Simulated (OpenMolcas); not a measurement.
**Frequencies at the given shape calculation of C2H5B**

System: C2H5B.
Method: HF/ANO-XS-VDZP, RHF, DKH2 (OpenMolcas 26.06).

The run did not end well. The geometry comes from this level: GFN2-xTB.

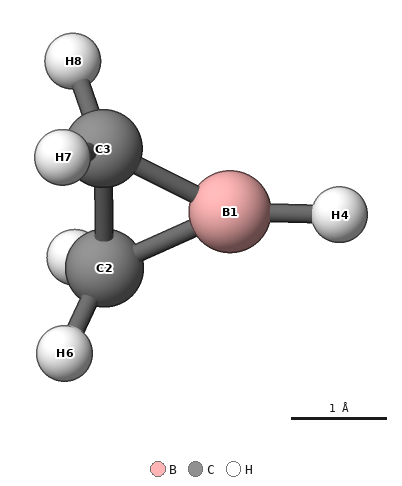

The structure as given in the input (ball-and-stick view, seen at a tilt; atoms are numbered from 1 in the order of the input).

## Input
```
* C2H5B Hartree-Fock

&GATEWAY
 COORD=coord.xyz
 BASIS=ANO-XS-VDZP
 GROUP=NoSym

&SCF
 PRORBITALS=1 1

&MCKINLEY
```

## File coord.xyz
```
8

B     -0.892750    -0.105250    -0.521640
C      0.097390     0.769860     0.258700
C      0.402940    -0.710950     0.034230
H     -1.883530    -0.221940    -1.101570
H      0.737340     1.485130    -0.242340
H     -0.100500     1.082170     1.275930
H      0.400100    -1.350640     0.907280
H      1.239010    -0.948370    -0.610590
```

Command:
```bash
export MOLCAS_MEM=1860
pymolcas job.inp > job.log
```

## What the program printed
```
--- Start Module: gateway ---

                                              &GATEWAY

                       available to each process: 1.9 GB of memory, 1 thread

++    Symmetry information:
      ---------------------

                    Character Table for C1

                             E
                    a        1  x, y, xy, Rz, z, xz, Ry, yz, Rx, I
--

++    Basis set information:
      ----------------------

      Basis set label: B.ANO-XS...3S2P1D.

      Electronic valence basis set:
      ------------------
      Associated Effective Charge   5.000000 au
      Associated Actual Charge      5.000000 au
      Nuclear Model: Finite nucleus - Gaussian distribution
        Gaussian exponent, Xi/bohr**(-2):  7.11787E+08

      Shell  nPrim  nBasis  Cartesian Spherical Contaminant
         s       8       3        X
         p       4       2        X
         d       1       1                 X

      Basis set label: C.ANO-XS...3S2P1D.

      Electronic valence basis set:
      ------------------
      Associated Effective Charge   6.000000 au
      Associated Actual Charge      6.000000 au
      Nuclear Model: Finite nucleus - Gaussian distribution
        Gaussian exponent, Xi/bohr**(-2):  6.80775E+08

      Shell  nPrim  nBasis  Cartesian Spherical Contaminant
         s       8       3        X
         p       4       2        X
         d       1       1                 X

      Basis set label: H.ANO-XS...2S1P.

      Electronic valence basis set:
      ------------------
      Associated Effective Charge   1.000000 au
      Associated Actual Charge      1.000000 au
      Nuclear Model: Finite nucleus - Gaussian distribution
        Gaussian exponent, Xi/bohr**(-2):  2.12482E+09

      Shell  nPrim  nBasis  Cartesian Spherical Contaminant
         s       4       2        X
         p       1       1        X
--

++    Molecular structure info:
      -------------------------

                    ************************************************
                    **** Cartesian Coordinates / bohr, angstrom ****
                    ************************************************

     Center  Label                x              y              z                     x              y              z
        1      B1              -1.687053      -0.198894      -0.985757             -0.892750      -0.105250      -0.521640
        2      C2               0.184040       1.454825       0.488872              0.097390       0.769860       0.258700
        3      C3               0.761446      -1.343501       0.064685              0.402940      -0.710950       0.034230
        4      H4              -3.559356      -0.419406      -2.081666             -1.883530      -0.221940      -1.101570
        5      H5               1.393371       2.806489      -0.457956              0.737340       1.485130      -0.242340
        6      H6              -0.189917       2.045005       2.411158             -0.100500       1.082170       1.275930
        7      H7               0.756079      -2.552340       1.714511              0.400100      -1.350640       0.907280
        8      H8               2.341390      -1.792160      -1.153848              1.239010      -0.948370      -0.610590

                    ***************************************
                    *    InterNuclear Distances / bohr    *
                    ***************************************

               1 B1            2 C2            3 C3            4 H4            5 H5            6 H6
    1 B1       0.000000
    2 C2       2.900053        0.000000
    3 C3       2.899776        2.888591        0.000000
    4 H4       2.180633        4.912578        4.912240        0.000000
    5 H5       4.335886        2.045962        4.230236        6.129627        0.000000
    6 H6       4.337687        2.045322        4.230012        6.132854        3.364294        0.000000
    7 H7       4.335787        4.229277        2.045298        6.130526        5.817456        4.745082
    8 H8       4.335332        4.230318        2.045077        6.128955        4.746638        5.817269

               7 H7            8 H8
    7 H7       0.000000
    8 H8       3.364307        0.000000

                    *******************************************
                    *    InterNuclear Distances / angstrom    *
                    *******************************************

               1 B1            2 C2            3 C3            4 H4            5 H5            6 H6
    1 B1       0.000000
    2 C2       1.534642        0.000000
    3 C3       1.534496        1.528576        0.000000
    4 H4       1.153941        2.599624        2.599446        0.000000
    5 H5       2.294452        1.082676        2.238545        3.243659        0.000000
    6 H6       2.295405        1.082338        2.238426        3.245367        1.780308        0.000000
    7 H7       2.294400        2.238037        1.082325        3.244134        3.078465        2.510989
    8 H8       2.294159        2.238588        1.082208        3.243304        2.511813        3.078366

               7 H7            8 H8
    7 H7       0.000000
    8 H8       1.780315        0.000000

                    **************************************
                    *    Valence Bond Angles / degree    *
                    **************************************
                          Atom centers                 Phi
                      2 C2       1 B1       3 C3        59.74
                      2 C2       1 B1       4 H4       150.13
                      3 C3       1 B1       4 H4       150.13
                      1 B1       2 C2       3 C3        60.12
                      1 B1       2 C2       5 H5       121.52
                      1 B1       2 C2       6 H6       121.63
                      3 C3       2 C2       5 H5       116.99
                      3 C3       2 C2       6 H6       117.01
                      5 H5       2 C2       6 H6       110.63
                      1 B1       3 C3       2 C2        60.13
                      1 B1       3 C3       7 H7       121.55
                      1 B1       3 C3       8 H8       121.54
                      2 C2       3 C3       7 H7       116.97
                      2 C2       3 C3       8 H8       117.03
                      7 H7       3 C3       8 H8       110.67

           ***************************************************************
           *              Valence Dihedral Angles / degree               *
           ***************************************************************
                    Atom centers                       Phi1     Phi2     Theta
           3 C3       1 B1       2 C2       5 H5         59.74   121.52   105.17
           3 C3       1 B1       2 C2       6 H6         59.74   121.63  -105.14
           4 H4       1 B1       2 C2       5 H5        150.13   121.52   -74.76
           4 H4       1 B1       2 C2       6 H6        150.13   121.63    74.92
           2 C2       1 B1       3 C3       7 H7         59.74   121.55   105.14
           2 C2       1 B1       3 C3       8 H8         59.74   121.54  -105.22
           4 H4       1 B1       3 C3       7 H7        150.13   121.55   -74.93
           4 H4       1 B1       3 C3       8 H8        150.13   121.54    74.72
           3 C3       2 C2       1 B1       4 H4         60.12   150.13  -179.93
           1 B1       2 C2       3 C3       7 H7         60.12   116.97  -112.63
           1 B1       2 C2       3 C3       8 H8         60.12   117.03   112.59
           5 H5       2 C2       3 C3       7 H7        116.99   116.97   134.79
           5 H5       2 C2       3 C3       8 H8        116.99   117.03     0.01
           6 H6       2 C2       3 C3       7 H7        117.01   116.97     0.08
           6 H6       2 C2       3 C3       8 H8        117.01   117.03  -134.69
           2 C2       3 C3       1 B1       4 H4         60.13   150.13   179.93
           1 B1       3 C3       2 C2       5 H5         60.13   116.99  -112.58
           1 B1       3 C3       2 C2       6 H6         60.13   117.01   112.71
--

            Nuclear Potential Energy             61.92070446 au

--- Stop Module: gateway /rc=_RC_ALL_IS_WELL_ ---

--- Start Module: scf ---

                                                &SCF

                       available to each process: 1.9 GB of memory, 1 thread

 ###############################################################################
 ###    Location: get_iScalar                                                ###
 ###    Data not defined: FMM                                                ###
 ###############################################################################

--- Stop Module: scf /rc=-6 ---

.########################.
.# Non-zero return code #.
.########################.

    Timing: Wall=0.27 User=0.21 System=0.06
```

## Outcome

- outcome: ended with an error
- hardware: 1 thread of Arm Neoverse V1, 24 GiB of memory available, shared host
- peak memory: 0.23 GiB

Some settings of this run were drawn to be unusual or wrong (noseward set to true (from default)). The run ended with an error.

The OpenMolcas run behind this (8 atoms in its input) lasted 0.5 s of wall time on one thread of Arm Neoverse V1. The machine was shared with other jobs, which can slow a run.
